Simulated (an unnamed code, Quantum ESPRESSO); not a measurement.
## Mode couplings of HfMo in the B2 ordering in a second program

What λ does ph.x give for HfMo in the B2 ordering, and how does it hang on the broadening?

Method: DFT PBE, scalar-relativistic, plane waves, PAW, in the first sound run; inputs show where later runs differ, in the unnamed code and Quantum ESPRESSO 7.5.

The structure was built from a prototype and need not be the compound's stable phase.

## Step 1: Set-up

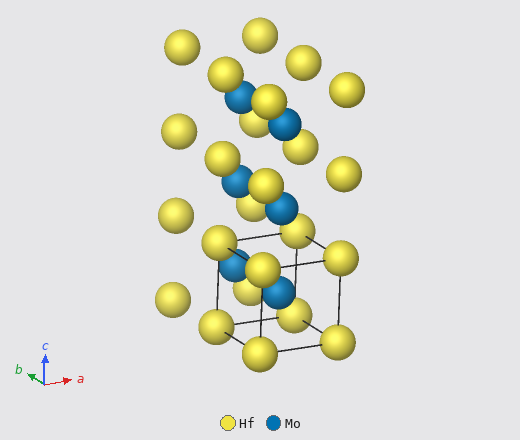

The cell as given, slightly off an axis (hafnium yellow, molybdenum blue). 1×2×3 cells are drawn. Some periodic images of atoms are drawn too.

## Step 2: Relaxing cell and atoms

Lattice constant and positions set the bands and the force constants, so the cell is relaxed first.

The input, input.yaml:

```yaml
crystal:
  lattice:
    - [3.36418, 0.0, 0.0]
    - [0.0, 3.36418, 0.0]
    - [0.0, 0.0, 3.36418]
  atoms:
    - { symbol: Hf, position: [0.0, 0.0, 0.0] }
    - { symbol: Mo, position: [0.5, 0.5, 0.5] }
kpoints:
  mp_grid: { grid: [10, 10, 10] }
hamiltonian:
  xc: pbe
scf:
  occupations: { method: gaussian, width: 0.1 }
output:
  forces: true
  stress: true
  eigenvalues: true
relax:
  adjacent_minimum: "off"
  f_tol: 0.005
  max_steps: 80
  cell: { stress_tol: 0.05 }
```

Run with:

```sh
dft run input.yaml --threads 4 --pin off --max-ram 8192MiB --backend cpu --events-out ev --progress --plain --runs-dir out
```

Numbers of over 12 decimals in the logs are rounded to 6 here.

Log:

```text
[the first part of the log is left out]
  E_hartree    = 2681.458991
  E_xc         = -484.176768
  E_vxc        = -495.983404  (∫ρ·V_xc dr)
  E_paw        = -10130.282899  (= ΣΔE_a)
  E_vpaw       = 1275.707227  (= ΣTr[D̂ρ^β])
  E_aug_tail   = 0.000052  (compensation charges beyond the density's cutoff)
  E_ewald      = -6623.543419
  E_smearing   = -0.018337  (= −TS)
  E_closure    = 0.000000  (closes the sum)
  Σ components = -20677.313044   (vs F -20677.313044, Δ=0.00e0)
--- Forces (eV/Å), atoms counted from 1 ---
  atom   1  Hf    -0.00000000    -0.00000000    -0.00000000
  atom   2  Mo     0.00000000    -0.00000000    -0.00000000
  max |Σ_I F_I| component: 9.73e-30 eV/Å
--- Stress (GPa, compression-positive) ---
       -0.007671      -0.000000      -0.000000
       -0.000000      -0.007671      -0.000000
       -0.000000      -0.000000      -0.007671
  P = ⅓ Tr σ = -0.0077 GPa (-0.077 kbar)
--- Band table (eV; the first three rows and the last of 56) ---
  k-point 0: bands = ["-40.5148", "-39.5959", "-13.6880", "-13.6880", "-13.6880", "-9.0608", "-9.0608", "-9.0608", "9.5413", "9.5413", "9.5413", "9.5528", "9.5528", "9.5528", "9.5594", "13.7202", "16.9288", "16.9288", "20.7936", "20.7936", "20.7936", "24.1364", "24.1364", "27.1252"]
  k-point 1: bands = ["-40.5121", "-39.5968", "-13.7003", "-13.6844", "-13.6844", "-9.0934", "-9.0628", "-9.0628", "9.5394", "9.5422", "9.5422", "9.5494", "9.5532", "9.5532", "9.5582", "13.9300", "17.0388", "17.0897", "20.7627", "20.7627", "20.8717", "23.8298", "24.2328", "26.1871"]
  k-point 2: bands = ["-40.5050", "-39.5990", "-13.7324", "-13.6748", "-13.6748", "-9.1780", "-9.0682", "-9.0682", "9.5345", "9.5408", "9.5435", "9.5435", "9.5551", "9.5556", "9.5556", "14.5299", "17.3638", "17.5051", "20.6982", "20.6982", "21.0944", "23.0371", "24.4481", "24.8638"]
  k-point 55: bands = ["-40.4635", "-39.5844", "-13.7881", "-13.7881", "-13.7881", "-9.3386", "-9.3386", "-9.3386", "9.5378", "9.5378", "9.5378", "9.5405", "9.5637", "9.5637", "9.5637", "19.0263", "19.0263", "19.0263", "19.8260", "19.8260", "19.8260", "23.1868", "23.1868", "27.1440"]
--- Relaxed structure (4 steps of the walk, 3 accepted, 1 SCFs on fresh bases) ---
  F+E_penalty+E_count = -20677.31304367 eV   max|allowed force component| = 4.602e-30 eV/Å   (the final SCF, on the basis selected at the relaxed cell)
  cell:  # Å, volume = 36.7264 Å³
    - [3.323987, 0, 0]
    - [0, 3.323987, 0]
    - [0, 0, 3.323987]
  atoms:
    - { symbol: Hf, position: [0, 0, 0] }
    - { symbol: Mo, position: [0.5, 0.5, 0.5] }
```

Wall time 5.4 s (4 threads of Arm Neoverse V1, shared host); peak memory 0.38 GiB; 19 s of CPU time.

Relaxation path:

| step | energy less that of the first step (eV) | largest force component (eV/Å) | pressure (GPa) | volume (Å³) |
| --- | --- | --- | --- | --- |
| 1 | 0.0000 | 0.0000 | -5.40 | 38.07 |
| 2 | 0.1108 | 0.0000 | 15.86 | 33.79 |
| 3 | -0.0235 | 0.0000 | -0.71 | 36.89 |
| 4 | -0.0239 | 0.0000 | -0.01 | 36.73 |
| 5 | -0.0235 | 0.0000 | -0.01 | 36.73 |

The log counts 1 steps on a newly chosen plane-wave basis, not all of them marked here; energy and pressure can jump at such steps. Relaxation step 2 was tried and not accepted.

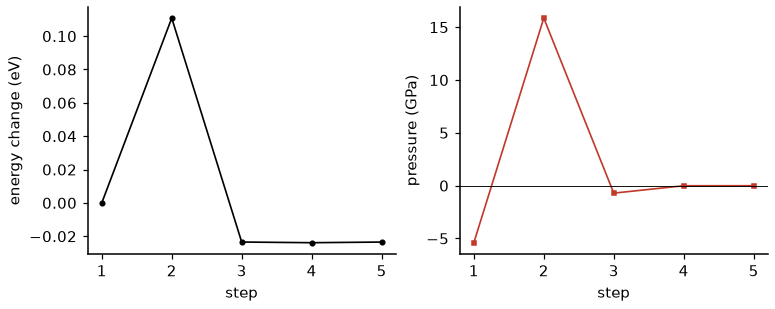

Energy and pressure along the relaxation.

| conventional cell, symmetrised | before | after | change |
| --- | --- | --- | --- |
| a (Å) | 3.364 | 3.324 | -1.2 % |
| b (Å) | 3.364 | 3.324 | -1.2 % |
| c (Å) | 3.364 | 3.324 | -1.2 % |
| volume (Å³/atom) | 19.04 | 18.36 | -3.5 % |

The relaxed structure:

```cif
data_structure
_symmetry_space_group_name_H-M 'P 1'
_symmetry_Int_Tables_number 1
_cell_length_a 3.3240
_cell_length_b 3.3240
_cell_length_c 3.3240
_cell_angle_alpha 90.000
_cell_angle_beta 90.000
_cell_angle_gamma 90.000
_cell_volume 36.73
loop_
_atom_site_label
_atom_site_type_symbol
_atom_site_fract_x
_atom_site_fract_y
_atom_site_fract_z
_atom_site_occupancy
Hf1 Hf 0.00000 0.00000 0.00000 1
Mo2 Mo 0.50000 0.50000 0.50000 1
```

Numbers from this step:

```yaml
pressure: -0.007671 GPa
volume_per_atom: 18.36 Å³
metallic_on_mesh: yes
gap_on_the_k_mesh: 0 eV
```

The largest force is now zero by symmetry and the largest stress component 0.0077 GPa.

## Step 3: Second program, ground state

ph.x needs a tightly converged ground state on the same k mesh; the cell is that of the step before.

This step: DFT PBE, scalar-relativistic, plane waves, GBRV ultrasoft pseudopotentials (Quantum ESPRESSO 7.5).

The input, pw.in:

```
&control
   calculation = 'scf'
   prefix = 'x'
   outdir = './tmp'
   pseudo_dir = './pseudo'
   tprnfor = .true.
   tstress = .true.
/
&system
   ibrav = 1
   celldm(1) = 6.28142559
   nat = 2
   ntyp = 2
   ecutwfc = 45.0
   ecutrho = 360.0
   occupations = 'smearing'
   smearing = 'fd'
   degauss = 0.00734986
   nbnd = 23
/
&electrons
   conv_thr = 1.0d-11
   mixing_beta = 0.5
/
ATOMIC_SPECIES
 Hf    178.4900  Hf.upf
 Mo     95.9500  Mo.upf
ATOMIC_POSITIONS crystal
 Hf     0.000000000   0.000000000   0.000000000
 Mo     0.500000000   0.500000000   0.500000000
K_POINTS automatic
 6 6 6 0 0 0
```

Run with:

```sh
OMP_NUM_THREADS=1 mpirun -n 4 pw.x -nk 4 -in pw.in > pw.x.log
```

Log:

```text
Program PWSCF v.7.5

     This program is part of the open-source Quantum ESPRESSO suite
     for quantum simulation of materials; please cite
         "P. Giannozzi et al., J. Phys.:Condens. Matter 21 395502 (2009);
         "P. Giannozzi et al., J. Phys.:Condens. Matter 29 465901 (2017);
         "P. Giannozzi et al., J. Chem. Phys. 152 154105 (2020);
     in publications or presentations arising from this work. More details at

     G-vector sticks info
     --------------------
     sticks:   dense  smooth     PW     G-vecs:    dense   smooth      PW
     Sum        1117     561    177                28425    10059    1839

     Using Slab Decomposition

     bravais-lattice index     =            1
     lattice parameter (alat)  =       6.2814  a.u.
     unit-cell volume          =     247.8419 (a.u.)^3
     number of atoms/cell      =            2
     number of atomic types    =            2
     number of electrons       =        26.00
     number of Kohn-Sham states=           23
     kinetic-energy cutoff     =      45.0000  Ry
     charge density cutoff     =     360.0000  Ry
     scf convergence threshold =      1.0E-11
     mixing beta               =       0.5000
     number of iterations used =            8  plain     mixing
     Exchange-correlation= SLA  PW   PBE  PBE
                           (   1   4   3   4   0   0   0)

     celldm(1)=   6.281426  celldm(2)=   0.000000  celldm(3)=   0.000000
     celldm(4)=   0.000000  celldm(5)=   0.000000  celldm(6)=   0.000000

     crystal axes: (cart. coord. in units of alat)
               a(1) = (   1.000000   0.000000   0.000000 )
               a(2) = (   0.000000   1.000000   0.000000 )
               a(3) = (   0.000000   0.000000   1.000000 )

     reciprocal axes: (cart. coord. in units 2 pi/alat)
               b(1) = (  1.000000  0.000000  0.000000 )
               b(2) = (  0.000000  1.000000  0.000000 )
               b(3) = (  0.000000  0.000000  1.000000 )

     PseudoPot. # 1 for Hf read from file:
     ./pseudo/Hf.upf
     Pseudo is Ultrasoft + core correction, Zval = 12.0
     Using radial grid of  921 points,  8 beta functions with:
                l(1) =   0
                l(2) =   0
                l(3) =   0
                l(4) =   1
                l(5) =   1
                l(6) =   2
                l(7) =   2
                l(8) =   3
     Q(r) pseudized with  6 coefficients,  rinner =    1.200   1.200   1.200
                                                       1.200   1.200   1.200
                                                       1.200

     PseudoPot. # 2 for Mo read from file:
     ./pseudo/Mo.upf
     Pseudo is Ultrasoft + core correction, Zval = 14.0
     Using radial grid of  889 points,  6 beta functions with:
                l(1) =   0
                l(2) =   0
                l(3) =   1
                l(4) =   1
                l(5) =   2
                l(6) =   2
     Q(r) pseudized with  6 coefficients,  rinner =    1.000   1.000   1.000
                                                       1.000   1.000

     atomic species   valence    mass     pseudopotential
     Hf               12.00   178.49000     Hf( 1.00)
     Mo               14.00    95.95000     Mo( 1.00)

     48 Sym. Ops., with inversion, found

   Cartesian axes

     site n.     atom                  positions (alat units)
         1        Hf     tau(   1) = (   0.0000000   0.0000000   0.0000000  )
         2        Mo     tau(   2) = (   0.5000000   0.5000000   0.5000000  )

     number of k points=    20  Fermi-Dirac smearing, width (Ry)=  0.0073
                       cart. coord. in units 2pi/alat
        k(    1) = (   0.0000000   0.0000000   0.0000000), wk =   0.0092593
        k(    2) = (   0.0000000   0.0000000   0.1666667), wk =   0.0555556
        k(    3) = (   0.0000000   0.0000000   0.3333333), wk =   0.0555556
        k(    4) = (   0.0000000   0.0000000  -0.5000000), wk =   0.0277778
        k(    5) = (   0.0000000   0.1666667   0.1666667), wk =   0.1111111
        k(    6) = (   0.0000000   0.1666667   0.3333333), wk =   0.2222222
        k(    7) = (   0.0000000   0.1666667  -0.5000000), wk =   0.1111111
        k(    8) = (   0.0000000   0.3333333   0.3333333), wk =   0.1111111
        k(    9) = (   0.0000000   0.3333333  -0.5000000), wk =   0.1111111
        k(   10) = (   0.0000000  -0.5000000  -0.5000000), wk =   0.0277778
        k(   11) = (   0.1666667   0.1666667   0.1666667), wk =   0.0740741
        k(   12) = (   0.1666667   0.1666667   0.3333333), wk =   0.2222222
        k(   13) = (   0.1666667   0.1666667  -0.5000000), wk =   0.1111111
        k(   14) = (   0.1666667   0.3333333   0.3333333), wk =   0.2222222
        k(   15) = (   0.1666667   0.3333333  -0.5000000), wk =   0.2222222
        k(   16) = (   0.1666667  -0.5000000  -0.5000000), wk =   0.0555556
        k(   17) = (   0.3333333   0.3333333   0.3333333), wk =   0.0740741
        k(   18) = (   0.3333333   0.3333333  -0.5000000), wk =   0.1111111
        k(   19) = (   0.3333333  -0.5000000  -0.5000000), wk =   0.0555556
        k(   20) = (  -0.5000000  -0.5000000  -0.5000000), wk =   0.0092593

     Dense  grid:    28425 G-vectors     FFT dimensions: (  40,  40,  40)

     Smooth grid:    10059 G-vectors     FFT dimensions: (  27,  27,  27)

     Check: negative core charge=   -0.000002

     Initial potential from superposition of free atoms

     starting charge      23.9989, renormalised to      26.0000

     negative rho (up, down):  1.174E-01 0.000E+00
     Starting wfcs are   26 randomized atomic wfcs

     Self-consistent Calculation

     iteration #  1     ecut=    45.00 Ry     beta= 0.50
     Davidson diagonalization with overlap
     ethr =  1.00E-02,  avg # of iterations =  4.4

     negative rho (up, down):  1.123E-01 0.000E+00

     total energy              =    -297.99436854 Ry
     estimated scf accuracy    <       1.64196661 Ry

     iteration #  2     ecut=    45.00 Ry     beta= 0.50
     Davidson diagonalization with overlap
     ethr =  6.32E-03,  avg # of iterations =  2.0

     negative rho (up, down):  1.125E-01 0.000E+00

     total energy              =    -298.05789871 Ry
     estimated scf accuracy    <       0.89332892 Ry

     iteration #  3     ecut=    45.00 Ry     beta= 0.50
     Davidson diagonalization with overlap
     ethr =  3.44E-03,  avg # of iterations =  1.4

     negative rho (up, down):  1.128E-01 0.000E+00

     total energy              =    -298.25047933 Ry
     estimated scf accuracy    <       0.35942634 Ry

[...]
negative rho (up, down):  1.144E-01 0.000E+00

     total energy              =    -298.30278639 Ry
     estimated scf accuracy    <       0.00000217 Ry

     iteration #  8     ecut=    45.00 Ry     beta= 0.50
     Davidson diagonalization with overlap
     ethr =  8.36E-09,  avg # of iterations =  1.6

     negative rho (up, down):  1.144E-01 0.000E+00

     total energy              =    -298.30278628 Ry
     estimated scf accuracy    <       0.00000050 Ry

     iteration #  9     ecut=    45.00 Ry     beta= 0.50
     Davidson diagonalization with overlap
     ethr =  1.91E-09,  avg # of iterations =  2.0

     negative rho (up, down):  1.144E-01 0.000E+00

     total energy              =    -298.30278639 Ry
     estimated scf accuracy    <       0.00000003 Ry

     iteration # 10     ecut=    45.00 Ry     beta= 0.50
     Davidson diagonalization with overlap
     ethr =  1.21E-10,  avg # of iterations =  1.5

     negative rho (up, down):  1.144E-01 0.000E+00

     total energy              =    -298.30278639 Ry
     estimated scf accuracy    <          3.0E-10 Ry

     iteration # 11     ecut=    45.00 Ry     beta= 0.50
     Davidson diagonalization with overlap
     ethr =  1.14E-12,  avg # of iterations =  3.4

     negative rho (up, down):  1.144E-01 0.000E+00

     total energy              =    -298.30278639 Ry
     estimated scf accuracy    <          5.4E-10 Ry

     iteration # 12     ecut=    45.00 Ry     beta= 0.50
     Davidson diagonalization with overlap
     ethr =  1.14E-12,  avg # of iterations =  1.4

     negative rho (up, down):  1.144E-01 0.000E+00

     total energy              =    -298.30278639 Ry
     estimated scf accuracy    <          1.3E-11 Ry

     iteration # 13     ecut=    45.00 Ry     beta= 0.50
     Davidson diagonalization with overlap
     ethr =  1.00E-13,  avg # of iterations =  1.9

     negative rho (up, down):  1.144E-01 0.000E+00

     End of self-consistent calculation

          k = 0.0000 0.0000 0.0000 (  1237 PWs)   bands (ev):

   -43.4764 -42.6182 -16.7094 -16.7094 -16.7094 -12.0258 -12.0258 -12.0258
    10.7031  13.9211  13.9211  17.7932  17.7932  17.7932  21.1424  21.1424
    24.1459  24.1459  24.1459  26.2517  26.2517  26.2517  32.1055

          k = 0.0000 0.0000 0.1667 (  1273 PWs)   bands (ev):

   -43.4690 -42.6208 -16.7419 -16.7002 -16.7002 -12.1113 -12.0312 -12.0312
    11.2736  14.2190  14.3396  17.7135  17.7135  18.0000  20.3380  21.3805
    22.2912  22.2912  23.6727  24.8983  28.7116  28.7116  32.7453

          k = 0.0000 0.0000 0.3333 (  1246 PWs)   bands (ev):

   -43.4540 -42.6261 -16.8055 -16.6813 -16.6813 -12.2779 -12.0417 -12.0417
    12.7596  15.0322  15.0663  17.6396  17.6396  18.5182  18.6461  20.4703
    20.4703  21.3455  22.6693  23.6644  32.2817  32.2817  33.2923

          k = 0.0000 0.0000-0.5000 (  1238 PWs)   bands (ev):

   -43.4463 -42.6289 -16.8371 -16.6718 -16.6718 -12.3596 -12.0471 -12.0471
    14.2570  14.6840  15.9382  17.4103  17.6701  17.6701  18.8741  19.7431
    19.7431  20.8846  22.0900  23.9335  32.0454  32.0839  34.9672

          k = 0.0000 0.1667 0.1667 (  1269 PWs)   bands (ev):

   -43.4627 -42.6221 -16.7509 -16.7236 -16.6921 -12.1329 -12.0816 -12.0333
    11.7817  14.4895  14.7391  17.2556  17.4890  18.3849  20.4943  20.9156
    21.1477  21.2350  24.1885  26.0474  27.8939  29.5888  32.6227

          k = 0.0000 0.1667 0.3333 (  1263 PWs)   bands (ev):

   -43.4499 -42.6248 -16.8128 -16.7263 -16.6760 -12.2597 -12.0957 -12.0374
    13.0426  14.9148  15.6110  16.9890  17.2044  18.0516  19.4600  20.0181
    20.9930  21.4859  23.6002  24.4819  29.9069  32.2098  32.5446

          k = 0.0000 0.1667-0.5000 (  1262 PWs)   bands (ev):

   -43.4435 -42.6263 -16.8467 -16.7244 -16.6678 -12.3282 -12.0962 -12.0395
    14.1889  14.6219  16.1671  17.0056  17.1062  17.4751  19.1287  19.8792
    21.1831  21.5252  22.8316  24.0660  30.4644  31.5916  32.9269

          k = 0.0000 0.3333 0.3333 (  1276 PWs)   bands (ev):

   -43.4418 -42.6223 -16.8347 -16.8076 -16.6651 -12.2375 -12.1873 -12.0286
    13.4866  14.4722  16.3391  16.9306  16.9613  17.5142  19.6985  20.8822
    21.1958  22.4115  24.4284  24.7894  28.6121  30.9462  31.5949

          k = 0.0000 0.3333-0.5000 (  1264 PWs)   bands (ev):

[...]
21.1843  23.5936  24.0456  24.1504  28.5737  30.2911  31.4145

          k = 0.0000-0.5000-0.5000 (  1260 PWs)   bands (ev):

[...]
21.7401  23.9675  24.5923  24.5923  27.9830  29.2906  29.2906

          k = 0.1667 0.1667 0.1667 (  1274 PWs)   bands (ev):

[...]
20.9002  22.4098  22.4098  27.8715  28.3846  28.3846  33.2091

          k = 0.1667 0.1667 0.3333 (  1265 PWs)   bands (ev):

[...]
21.0376  21.7486  22.8416  26.1128  29.0111  31.3686  32.4354

          k = 0.1667 0.1667-0.5000 (  1280 PWs)   bands (ev):

[...]
20.5459  23.0096  23.1433  24.5569  29.7507  31.2078  32.4752

          k = 0.1667 0.3333 0.3333 (  1259 PWs)   bands (ev):

[...]
21.2003  23.0250  23.2751  26.8853  27.9953  31.0989  31.4515

          k = 0.1667 0.3333-0.5000 (  1254 PWs)   bands (ev):

[...]
21.2966  23.5685  24.6957  25.4346  28.2646  30.0324  30.8224

          k = 0.1667-0.5000-0.5000 (  1256 PWs)   bands (ev):

[...]
22.1023  24.0170  25.5250  25.5250  27.3808  29.2636  29.9996

          k = 0.3333 0.3333 0.3333 (  1253 PWs)   bands (ev):

   -43.4324 -42.6155 -16.8023 -16.7907 -16.7907 -12.2272 -12.2272 -12.2055
    15.0461  15.7162  16.0156  16.0156  16.5872  16.5872  20.7199  20.7199
    22.5482  22.5482  24.6942  27.4168  29.0827  29.0827  29.7985

          k = 0.3333 0.3333-0.5000 (  1266 PWs)   bands (ev):

   -43.4292 -42.6132 -16.8370 -16.7956 -16.7759 -12.2818 -12.2408 -12.2050
    15.0466  15.4998  15.9967  16.3710  16.6491  17.3043  20.3153  20.5508
    22.4957  23.6387  26.3027  26.3773  27.9843  28.0560  30.4699

          k = 0.3333-0.5000-0.5000 (  1280 PWs)   bands (ev):

   -43.4264 -42.6107 -16.8272 -16.8272 -16.7720 -12.2872 -12.2872 -12.2337
    15.2882  15.8014  15.8739  15.8739  17.4691  17.4691  20.1525  20.3902
    23.1682  24.1185  26.2204  26.8587  27.3157  27.3157  30.5380

          k =-0.5000-0.5000-0.5000 (  1328 PWs)   bands (ev):

   -43.4237 -42.6082 -16.8106 -16.8106 -16.8106 -12.3044 -12.3044 -12.3044
    16.0159  16.0159  16.0159  16.8235  16.8235  16.8235  20.1781  20.1781
    24.1704  24.1704  25.6775  25.7358  28.4427  28.4427  28.4427

     the Fermi energy is    17.3974 ev

!    total energy              =    -298.30278639 Ry
     estimated scf accuracy    <          3.9E-13 Ry
     smearing contrib. (-TS)   =      -0.00764244 Ry
     internal energy E=F+TS    =    -298.29514395 Ry

     The total energy is F=E-TS. E is the sum of the following terms:
     one-electron contribution =     -39.53035150 Ry
     hartree contribution      =      32.87293516 Ry
     xc contribution           =     -95.16455264 Ry
     ewald contribution        =    -196.47317496 Ry

     convergence has been achieved in  13 iterations

     negative rho (up, down):  1.144E-01 0.000E+00

     Forces acting on atoms (cartesian axes, Ry/au):

     atom    1 type  1   force =     0.00000000    0.00000000    0.00000000
     atom    2 type  2   force =     0.00000000    0.00000000    0.00000000

     Total force =     0.000000     Total SCF correction =     0.000000

     Computing stress (Cartesian axis) and pressure

     negative rho (up, down):  1.144E-01 0.000E+00
          total   stress  (Ry/bohr**3)                   (kbar)     P=       -1.57
  -0.00001068   0.00000000   0.00000000           -1.57        0.00        0.00
   0.00000000  -0.00001068   0.00000000            0.00       -1.57        0.00
   0.00000000   0.00000000  -0.00001068            0.00        0.00       -1.57

     Writing all to output data dir ./tmp/x.save/ :
     XML data file, charge density, pseudopotentials, collected wavefunctions

   JOB DONE.
```

Numbers from this step:

| Quantity | Value |
| --- | --- |
| pressure | -0.157 GPa |

With these potentials, mesh and smearing the cell is at -0.16 GPa.

[end of part 1 of 7]

[Logs are printed without paths, hosts, clocks, repeated set-up lines and the standing remarks that a program may print on its own settings, such as how far it seeks lower states.]

[Hosts, paths, dates, database ids (printed as entryN), source tags and the programs' standing remarks are cut or masked in the printed files.]
